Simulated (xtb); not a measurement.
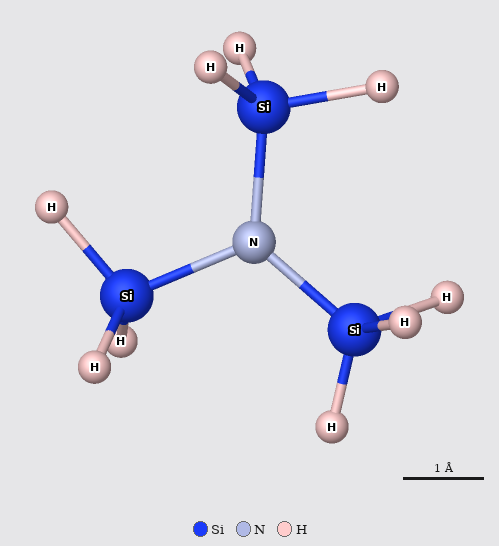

*The starting structure (ball-and-stick view, seen at a tilt).*

**Si₃NH₉: geometry relaxation (part 1 of 3)**

- system: Si₃NH₉, SMILES [SiH3]N([SiH3])[SiH3]
- method: GFN2-xTB (xtb 6.7.1 later snapshot)

Input file (input.xyz)
```
13

Si    -0.595760     1.467300    -0.789150
N     -0.021910    -0.000470     0.018140
Si     0.788120     0.220060     1.470360
Si    -0.371160    -1.497880    -0.725700
H     -1.105100     1.035950    -2.094490
H     -1.602090     2.135030    -0.050420
H      0.613540     2.296720    -1.180540
H      0.045450    -0.623550     2.644630
H      2.117580    -0.355610     1.391730
H      0.851180     1.420580     1.912500
H     -1.602120    -1.828900    -0.883520
H      0.269720    -2.556320     0.195970
H      0.410950    -1.704260    -2.003830
```

File xcontrol
```
$opt
   hessian=swart
$end
```

Run as:
```bash
xtb --input xcontrol -o normal --gfn 2 -- input.xyz | tee run.log
```

The program's output
```
* xtb version 6.7.1
   ID    Z sym.   atoms
    1   14 Si     1, 3, 4
    2    7 N      2
    3    1 H      5-13

           -------------------------------------------------
          |                Calculation Setup                |
           -------------------------------------------------

          program call               : xtb --input xcontrol -o normal --gfn 2 -- input.xyz
          coordinate file            : input.xyz
          omp threads                :                     1

molecular fragmentation (1/2 indicates fragments):
1111122112112
# atoms in fragment 1/2:     9     4
 fragment masses (1/2) :      103.30        4.03
CMA distance (Bohr)    :   2.055
constraining FC (au)   :  0.0500

           -------------------------------------------------
          |                 G F N 2 - x T B                 |
           -------------------------------------------------

      * Hamiltonian:
        H0-scaling (s, p, d)           1.850000    2.230000    2.230000
        zeta-weighting                 0.500000
      * Dispersion:
        s8                             2.700000
        a1                             0.520000
        a2                             5.000000
        s9                             5.000000
      * Repulsion:
        kExp                           1.500000    1.000000
        rExp                           1.000000
      * Coulomb:
        alpha                          2.000000
        third order                    shell-resolved
        anisotropic                    true
        a3                             3.000000
        a5                             4.000000
        cn-shift                       1.200000
        cn-exp                         4.000000
        max-rad                        5.000000

          ...................................................
          :                      SETUP                      :
          :.................................................:
          :  # basis functions                  43          :
          :  # atomic orbitals                  40          :
          :  # shells                           20          :
          :  # electrons                        26          :
          :  max. iterations                   250          :
          :  Hamiltonian                  GFN2-xTB          :
          :  restarted?                      false          :
          :  GBSA solvation                  false          :
          :  PC potential                    false          :
          :  electronic temp.          300.0000000     K    :
          :  accuracy                    1.0000000          :
          :  -> integral cutoff          0.2500000E+02      :
          :  -> integral neglect         0.1000000E-07      :
          :  -> SCF convergence          0.1000000E-05 Eh   :
          :  -> wf. convergence          0.1000000E-03 e    :
          :  Broyden damping             0.4000000          :
          :  net charge                          0          :
          :  unpaired electrons                  0          :
          ...................................................

 iter      E             dE          RMSdq      gap      omega  full diag
   1    -12.7113637 -0.127114E+02  0.690E+00    5.33       0.0  T
   2    -12.8972828 -0.185919E+00  0.407E+00    4.54       1.0  T
   3    -12.9004846 -0.320184E-02  0.272E+00    4.65       1.0  T
   4    -12.8997523  0.732348E-03  0.700E-01    4.40       1.0  T
   5    -12.9011316 -0.137936E-02  0.422E-01    4.61       1.0  T
   6    -12.9013106 -0.178986E-03  0.104E-01    4.56       1.0  T
   7    -12.9013220 -0.114046E-04  0.403E-02    4.57       1.0  T
   8    -12.9013225 -0.457634E-06  0.152E-02    4.57       1.8  T
   9    -12.9013224  0.443049E-07  0.129E-02    4.57       2.2  T
  10    -12.9013229 -0.476487E-06  0.323E-03    4.57       8.6  T
  11    -12.9013229 -0.330801E-07  0.127E-03    4.57      21.9  T
  12    -12.9013229 -0.660056E-08  0.287E-04    4.57      96.5  T
  13    -12.9013229 -0.280444E-09  0.911E-05    4.57     304.6  T

   *** convergence criteria satisfied after 13 iterations ***

         #    Occupation            Energy/Eh            Energy/eV
      -------------------------------------------------------------
         1        2.0000           -0.7670914             -20.8736
       ...           ...                  ...                  ...
         7        2.0000           -0.4462632             -12.1434
         8        2.0000           -0.4356376             -11.8543
         9        2.0000           -0.4261355             -11.5957
        10        2.0000           -0.4235152             -11.5244
        11        2.0000           -0.4123425             -11.2204
        12        2.0000           -0.4067845             -11.0692
        13        2.0000           -0.3776747             -10.2771 (HOMO)
        14                         -0.2096964              -5.7061 (LUMO)
        15                         -0.1912647              -5.2046
        16                         -0.1840842              -5.0092
        17                         -0.1809441              -4.9237
        18                         -0.1671523              -4.5484
       ...                                ...                  ...
        40                          1.4093047              38.3491
      -------------------------------------------------------------
                  HL-Gap            0.1679783 Eh            4.5709 eV
             Fermi-level           -0.2936856 Eh           -7.9916 eV

 SCC (total)                   0 d,  0 h,  0 min,  0.007 sec
 SCC setup                      ...        0 min,  0.000 sec (  0.963%)
 Dispersion                     ...        0 min,  0.000 sec (  0.524%)
 classical contributions        ...        0 min,  0.000 sec (  0.126%)
 integral evaluation            ...        0 min,  0.001 sec ( 14.014%)
 iterations                     ...        0 min,  0.004 sec ( 57.623%)
 molecular gradient             ...        0 min,  0.002 sec ( 25.670%)
 printout                       ...        0 min,  0.000 sec (  0.920%)

         :::::::::::::::::::::::::::::::::::::::::::::::::::::
         ::                     SUMMARY                     ::
         :::::::::::::::::::::::::::::::::::::::::::::::::::::
         :: total energy             -12.717034401289 Eh    ::
         :: gradient norm              0.289196514584 Eh/a0 ::
         :: HOMO-LUMO gap              4.570921147403 eV    ::
         ::.................................................::
         :: SCC energy               -12.901302621052 Eh    ::
         :: -> isotropic ES            0.052886838868 Eh    ::
         :: -> anisotropic ES          0.005160763683 Eh    ::
         :: -> anisotropic XC          0.003166649116 Eh    ::
         :: -> dispersion             -0.011155493659 Eh    ::
         :: repulsion energy           0.184268219763 Eh    ::
         :: add. restraining           0.000000000000 Eh    ::
         :: total charge               0.000000000000 e     ::
         :::::::::::::::::::::::::::::::::::::::::::::::::::::

      -----------------------------------------------------------
     |                   =====================                   |
     |                        A N C O P T                        |
     |                   =====================                   |
     |               Approximate Normal Coordinate               |
     |                Rational Function Optimizer                |
      -----------------------------------------------------------

          ...................................................
          :                      SETUP                      :
          :.................................................:
          :   optimization level            normal          :
          :   max. optcycles                   200          :
          :   ANC micro-cycles                  20          :
          :   degrees of freedom                33          :
          :.................................................:
          :   RF solver                   davidson          :
          :   write xtbopt.log                true          :
          :   linear?                        false          :
          :   energy convergence         0.5000000E-05 Eh   :
          :   grad. convergence          0.1000000E-02 Eh/α :
          :   maximum RF displ.          1.0000000          :
          :   Hlow (freq-cutoff)         0.1000000E-01      :
          :   Hmax (freq-cutoff)         5.0000000          :
          :   S6 in model hess.         20.0000000          :
          ...................................................

generating ANC from exact Hessian ...
Using Swart-Hessian
 Shifting diagonal of input Hessian by    0.0000000000000000
 Lowest  eigenvalues of input Hessian
    0.000000    0.000000    0.000000    0.000000    0.000000    0.000000
    0.027897    0.031633    0.036529    0.083768    0.097302    0.104675
    0.120216    0.123539    0.131889    0.140926    0.171237    0.172586
 Highest eigenvalues
    1.156515    1.306858    1.392688    1.655245    1.751094    1.806671

........................................................................
.............................. CYCLE    1 ..............................
........................................................................

 iter      E             dE          RMSdq      gap      omega  full diag
   1    -12.9013229 -0.129013E+02  0.632E-05    4.57       0.0  T
   2    -12.9013229 -0.122888E-10  0.247E-05    4.57    1122.1  T
   3    -12.9013229 -0.109601E-11  0.128E-05    4.57    2165.8  T
     SCC iter.                  ...        0 min,  0.001 sec
     gradient                   ...        0 min,  0.002 sec
 * total energy  :   -12.7170344 Eh     change       -0.2884804E-10 Eh
   gradient norm :     0.2891963 Eh/α   predicted     0.0000000E+00 (-100.00%)
   displ. norm   :     0.2894249 α      lambda       -0.7329161E-01
   maximum displ.:     0.1351599 α      in ANC's #30, #21, #22, ...

........................................................................
.............................. CYCLE    2 ..............................
........................................................................

 iter      E             dE          RMSdq      gap      omega  full diag
   1    -12.8931093 -0.128931E+02  0.733E-01    4.64       0.0  T
   2    -12.8932604 -0.151084E-03  0.510E-01    4.64       1.0  T
   3    -12.8933008 -0.403936E-04  0.181E-01    4.65       1.0  T
   4    -12.8933033 -0.249649E-05  0.373E-02    4.65       1.0  T
   5    -12.8933077 -0.435254E-05  0.184E-02    4.64       1.5  T
   6    -12.8933079 -0.203772E-06  0.496E-03    4.65       5.6  T
   7    -12.8933079 -0.112087E-07  0.277E-03    4.64      10.0  T
   8    -12.8933079 -0.301782E-08  0.740E-04    4.65      37.5  T
   9    -12.8933079 -0.559778E-09  0.360E-04    4.64      77.1  T
     SCC iter.                  ...        0 min,  0.003 sec
     gradient                   ...        0 min,  0.002 sec
 * total energy  :   -12.7590733 Eh     change       -0.4203893E-01 Eh
   gradient norm :     0.0928643 Eh/α   predicted    -0.3971549E-01 (  -5.53%)
   displ. norm   :     0.1406488 α      lambda       -0.1088948E-01
   maximum displ.:     0.0612623 α      in ANC's #30, #13, #25, ...

........................................................................
.............................. CYCLE    3 ..............................
........................................................................

 iter      E             dE          RMSdq      gap      omega  full diag
   1    -12.8929006 -0.128929E+02  0.441E-01    4.62       0.0  T
   2    -12.8929610 -0.603534E-04  0.288E-01    4.61       1.0  T
   3    -12.8929692 -0.820068E-05  0.110E-01    4.61       1.0  T
   4    -12.8929736 -0.446659E-05  0.478E-02    4.61       1.0  T
   5    -12.8929748 -0.116652E-05  0.158E-02    4.61       1.8  T
   6    -12.8929752 -0.380925E-06  0.592E-03    4.61       4.7  T
   7    -12.8929752 -0.121612E-07  0.230E-03    4.61      12.0  T
   8    -12.8929752 -0.595674E-08  0.117E-03    4.61      23.7  T
   9    -12.8929752 -0.733072E-09  0.312E-04    4.61      88.9  T
  10    -12.8929752 -0.447002E-10  0.121E-04    4.61     229.4  T
     SCC iter.                  ...        0 min,  0.003 sec
     gradient                   ...        0 min,  0.002 sec
 * total energy  :   -12.7671191 Eh     change       -0.8045771E-02 Eh
   gradient norm :     0.0479543 Eh/α   predicted    -0.5552449E-02 ( -30.99%)
   displ. norm   :     0.1488249 α      lambda       -0.5634096E-02
   maximum displ.:     0.0699047 α      in ANC's #13, #25, #30, ...

........................................................................
.............................. CYCLE    4 ..............................
........................................................................

 iter      E             dE          RMSdq      gap      omega  full diag
   1    -12.8929240 -0.128929E+02  0.477E-01    4.54       0.0  T
   2    -12.8929896 -0.655592E-04  0.311E-01    4.52       1.0  T
   3    -12.8929956 -0.603703E-05  0.112E-01    4.53       1.0  T
   4    -12.8930028 -0.714562E-05  0.474E-02    4.52       1.0  T
   5    -12.8930037 -0.961499E-06  0.166E-02    4.52       1.7  T
   6    -12.8930041 -0.407839E-06  0.597E-03    4.52       4.6  T
   7    -12.8930041 -0.156537E-07  0.249E-03    4.52      11.1  T
   8    -12.8930041 -0.630082E-08  0.126E-03    4.52      22.0  T
   9    -12.8930041 -0.833465E-09  0.306E-04    4.52      90.6  T
  10    -12.8930041 -0.540670E-10  0.933E-05    4.52     297.3  T
     SCC iter.                  ...        0 min,  0.003 sec
     gradient                   ...        0 min,  0.002 sec
 * total energy  :   -12.7701865 Eh     change       -0.3067396E-02 Eh
   gradient norm :     0.0160473 Eh/α   predicted    -0.2879443E-02 (  -6.13%)
   displ. norm   :     0.0357776 α      lambda       -0.3114637E-03
   maximum displ.:     0.0199528 α      in ANC's #13, #7, #19, ...

........................................................................
.............................. CYCLE    5 ..............................
........................................................................
```

Cost: the xtb run behind this (13 atoms in its input) took 0.09 s (wall time) on one thread of Arm Neoverse V2. The host was shared with other jobs.
